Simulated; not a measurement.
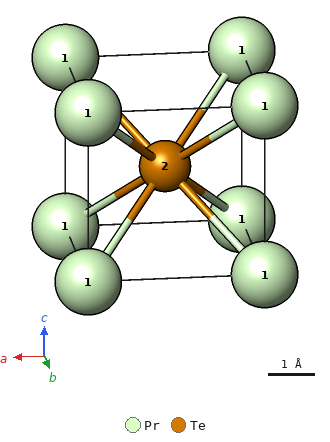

*The structure (ball-and-stick view of the cell of the calculation, seen at an oblique angle; atoms are numbered from 1 in the order of the input). An atom can appear more than once, as a periodic image.*

Near neighbours in the periodic cell (some may lie outside the picture): Pr has 8 Te at 3.39 Å; Te has 8 Pr at 3.39 Å.

## Run report: PrTe, single-point calculation

System: PrTe (Pm-3m, 2 atoms in the cell).
Method: DFT PBE, scalar-relativistic, plane waves, PAW, no spin polarisation.

The structure was built on a prototype by a generator; it need not be a known phase. It belongs to a series of runs on one base structure; here: no spin polarisation. Figures and captions count atoms from 1; the log counts them from 0 in places.

Input file:
```yaml
crystal:
  lattice:
    - [3.9160525879, 0.0, 0.0]
    - [0.0, 3.9160525879, 0.0]
    - [0.0, 0.0, 3.9160525879]
  atoms:
    - { symbol: Pr, position: [0.0, 0.0, 0.0] }
    - { symbol: Te, position: [0.5, 0.5, 0.5] }
basis:
  ecutwfc: 420
  ecutrho_ratio: 4
kpoints:
  mp_grid: { grid: [10, 10, 10] }
hamiltonian:
  xc: pbe
scf:
  occupations: { method: gaussian, width: 0.05 }
output:
  forces: true
  stress: true
  eigenvalues: true
```

Launched with:
```bash
dft run input.yaml --threads 2 --pin off --max-ram 2662MiB --backend cpu --events-out ev --progress --plain --runs-dir out
```

What the program printed:
```
band count auto-derived: 24 (N_el = 29.0; filled up to band 15; 19 by the electrons, moments and atoms)
Engine: dft, aarch64-unknown-linux-gnu
Pseudopotentials: kind: paw
Pseudopotential: Pr, paw, valence charge 13, recommended cutoff 420 eV (normal), Pr.paw
Pseudopotential: Te, paw, valence charge 16, recommended cutoff 420 eV (normal), Te.paw
Functional definition: PBE
  parameter kappa = 0.804
  parameter beta = 0.06672455060314922
  exchange = pbe_x(kappa = kappa, mu = beta*pi^2/3)
  correlation = pbe_c(beta = beta)
Crystal: 2 atoms, lattice volume = 60.054 Å³
Basis set: ecut = 420 eV, 1189 PW (Γ), exchange–correlation on 54×54×54 points (8 copies of the dense FFT grid, shifted against one another)
Bands: 24, of which v1, the nominal top of the filled ones, is band 15 counted from 1 (14 counted from 0)
Symmetry: 48 space group operations
Space group: Pm-3m (ITA 221), of the structure as read, at distance tolerance 3.9e-5 Å
k-points: 56 of 1000
Non-local potential: Pr, projectors of the file, l = 0: 3, l = 1: 2, l = 2: 2, l = 3: 3
Non-local potential: Te, projectors of the file, l = 0: 2, l = 1: 2, l = 2: 2, l = 3: 2
PAW form: soft (Blöchl's): semilocal exchange-correlation on the pseudo side does not see the compensation charge
PAW one-centre angular grid: Pr, 590 points (default); XC on 64 Gauss nodes
PAW one-centre angular grid: Te, 590 points (default); XC on 64 Gauss nodes
Initial density: superposition of atomic densities (neutral atoms: chi_scale 0, normalization atom), corrected by the library's trained network
Initial wavefunctions: pseudopotential atomic-orbital guess
Functional: x = pbe(κ = 0.804, μ = 0.2195149727645171), c = pbe(β = 0.06672455060314922)
SCF iter   1: F=—  HF=-13916.214460 eV  |F-HF|=—  |Δ(HF+E_count)|=         —  Δρ=3.78e-2  dr2=8.64e-1  ethr=1.77e-3  ⟨swp⟩=5.9  Hψ=6224  notcnv=0
preconditioner: auto → Kerker (q_TF=auto, 2.417 Å⁻¹)  [metal: Δε(μ)=0.005 eV  Ē_g=10.177 eV  σ=0.050 eV  W_gap=0.05  n_scr=18 (ndim 8)  ℏωp=19.8 eV  f_vac=0.000  D(μ)=30.09/eV (n_scr^D=894)]
SCF iter   2: F=—  HF=-13916.185678 eV  |F-HF|=—  |Δ(HF+E_count)|=   2.88e-2  Δρ=1.84e-2  dr2=2.40e-1  ethr=1.77e-3  ⟨swp⟩=2.0  Hψ=1989  notcnv=0  defer=1
SCF iter   3: F=—  HF=-13916.181565 eV  |F-HF|=—  |Δ(HF+E_count)|=   4.11e-3  Δρ=3.89e-3  dr2=1.20e-2  ethr=8.28e-4  ⟨swp⟩=2.0  Hψ=1485  notcnv=0  defer=4
SCF iter   4: F=—  HF=-13916.185944 eV  |F-HF|=—  |Δ(HF+E_count)|=   4.38e-3  Δρ=3.52e-3  dr2=1.65e-3  ethr=4.14e-5  ⟨swp⟩=2.0  Hψ=1963  notcnv=0  defer=28
SCF iter   5: F=—  HF=-13916.187458 eV  |F-HF|=—  |Δ(HF+E_count)|=   1.51e-3  Δρ=4.66e-3  dr2=3.52e-3  ethr=5.68e-6  ⟨swp⟩=2.0  Hψ=2099  notcnv=0  defer=28
SCF iter   6: F=—  HF=-13916.186330 eV  |F-HF|=—  |Δ(HF+E_count)|=   1.13e-3  Δρ=1.55e-3  dr2=5.01e-4  ethr=5.68e-6  ⟨swp⟩=1.6  Hψ=1358  notcnv=0  defer=28
SCF iter   7: F=—  HF=-13916.186151 eV  |F-HF|=—  |Δ(HF+E_count)|=   1.79e-4  Δρ=3.15e-4  dr2=6.82e-5  ethr=1.73e-6  ⟨swp⟩=1.0  Hψ=1308  notcnv=0  defer=28
SCF iter   8: F=—  HF=-13916.186181 eV  |F-HF|=—  |Δ(HF+E_count)|=   3.05e-5  Δρ=1.50e-4  dr2=9.94e-6  ethr=2.35e-7  ⟨swp⟩=1.0  Hψ=1314  notcnv=0  defer=29
SCF iter   9: F=—  HF=-13916.186182 eV  |F-HF|=—  |Δ(HF+E_count)|=   9.67e-7  Δρ=4.82e-5  dr2=5.08e-7  ethr=3.43e-8  ⟨swp⟩=1.0  Hψ=1308  notcnv=0  defer=29
SCF iter  10: F=-13916.186182 eV  HF=-13916.186182 eV  |F-HF|=7.26e-9  |Δ(HF+E_count)|=   1.07e-7  Δρ=4.96e-6  dr2=3.65e-9  ethr=3.45e-10  ⟨swp⟩=8.1  Hψ=5033  notcnv=0
SCF 1 converged in 10 iterations: F = -13916.186182 eV  dr2 = 3.65e-9
  greatest PAW one-centre occupation: 0.998 electrons in one spin orbital (limit 2), on the Te atom at site 1 (counted from 0), in its partial waves of l = 2
```

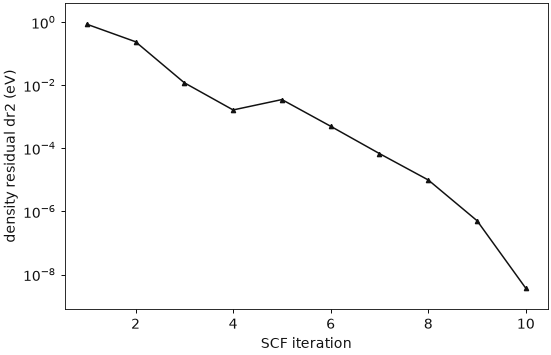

*Convergence of the self-consistent field: density residual dr2 against the SCF iteration.*

The residual comes down, with one marked jump up, by a factor of about 2, at step 5.

```
SCF converged after 10 iterations
Free energy (F): -13916.186182 eV
Harris-Foulkes:  -13916.186182 eV  (|F-HF|=7.26e-9)
Internal energy: -13916.139825 eV  (E = F + TS)
E sigma→0 (E₀):  -13916.163003 eV
Entropy (-TS):   -0.046358 eV (-23.179 meV/atom)
Fermi energy:    12.778568 eV
--- Per-component energies (eV) ---
  E_band       = -224.000995
  E_kinetic    = 522.829480
  E_local      = -1647.711478  (includes V_loc(G=0)·N_el)
  E_nonlocal   = -245.230399
  E_hartree    = 938.766456
  E_xc         = -347.480094
  E_vxc        = -349.120424  (∫ρ·V_xc dr)
  E_paw        = -10306.959376  (= ΣΔE_a)
  E_vpaw       = -382.299555  (= ΣTr[D̂ρ^β])
  E_aug_tail   = -0.000181  (compensation charges beyond the density's cutoff)
  E_ewald      = -2830.354233
  E_smearing   = -0.046358  (= −TS)
  E_closure    = 0.000000  (closes the sum)
  Σ components = -13916.186182   (vs F -13916.186182, Δ=0.00e0)
--- Forces (eV/Å), atoms counted from 1 ---
  atom   1  Pr    -0.00000000     0.00000000     0.00000000
  atom   2  Te     0.00000000     0.00000000     0.00000000
  max |Σ_I F_I| component: 2.17e-30 eV/Å
--- Stress (GPa, compression-positive) ---
       -3.253790      -0.000000       0.000000
        0.000000      -3.253790       0.000000
        0.000000      -0.000000      -3.253790
  P = ⅓ Tr σ = -3.2538 GPa (-32.538 kbar)
--- Band table (eV; the first three rows and the last of 56) ---
  k-point 0: bands = ["-24.2533", "-24.2533", "-24.2533", "-24.2502", "-24.2502", "-23.4010", "-5.3202", "-5.3202", "-5.3202", "0.5162", "11.2261", "11.2261", "11.2261", "11.8049", "11.8049", "12.8107", "12.8869", "12.8869", "12.8869", "13.3266", "13.3266", "13.3266", "14.9098", "16.0464"]
  k-point 1: bands = ["-24.2534", "-24.2534", "-24.2533", "-24.2502", "-24.2497", "-23.3985", "-5.3725", "-5.3153", "-5.3153", "0.6051", "10.4817", "11.1775", "11.1775", "11.8591", "12.2101", "12.8059", "12.8834", "12.8906", "12.8906", "13.2714", "13.2714", "13.3867", "15.4394", "16.0785"]
  k-point 2: bands = ["-24.2538", "-24.2538", "-24.2532", "-24.2502", "-24.2483", "-23.3920", "-5.5045", "-5.3024", "-5.3024", "0.8450", "9.3598", "11.0453", "11.0453", "12.0129", "12.5850", "12.7937", "12.8713", "12.8977", "12.8977", "13.1600", "13.1600", "13.7888", "16.1643", "16.4550"]
  k-point 55: bands = ["-24.2561", "-24.2561", "-24.2561", "-24.2418", "-24.2418", "-23.3256", "-5.6011", "-5.6011", "-5.6011", "2.1808", "8.0102", "8.0102", "8.0102", "12.8532", "12.8532", "12.8532", "12.8775", "13.0305", "13.0305", "13.0305", "16.5335", "16.5335", "16.5335", "18.0282"]
```

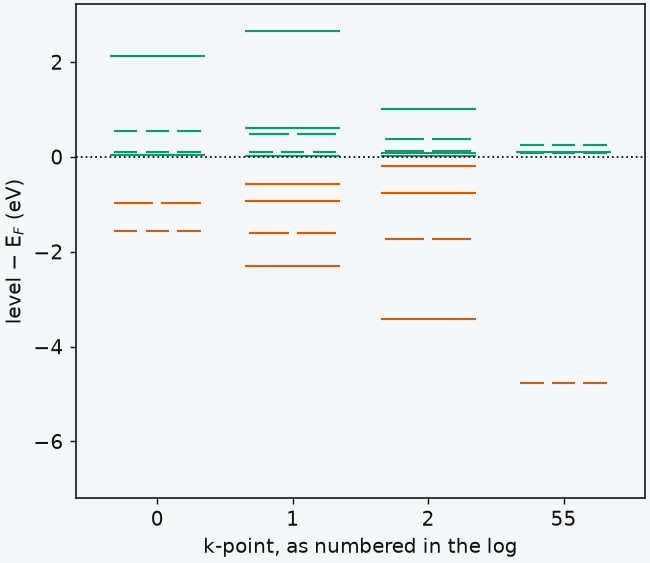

*Kohn–Sham levels near the Fermi level (dotted) at the few k-points that the log prints; levels within 0.02 eV of each other stand side by side.*

The system is metallic on the full mesh.

Summary:

- outcome: converged
- space group (tolerance 0.01 Å): Pm-3m (221)
- electrons treated: 29
- free energy: −13916.1862 eV
- Fermi energy: 12.779 eV
- gap on the k-point mesh: none (metallic)
- pressure: −3.25 GPa
- largest force (length of the vector): under 0.001 eV/Å
- hardware: 2 threads of Arm Neoverse V2, 24 GiB of memory available, shared host
- wall time: 2.5 s (CPU time 4.8 s)
- peak memory: 0.38 GiB

The f shell of Pr is treated without spin polarisation, U or localised f states, so volume, moduli and energies can differ much from those of the real material.
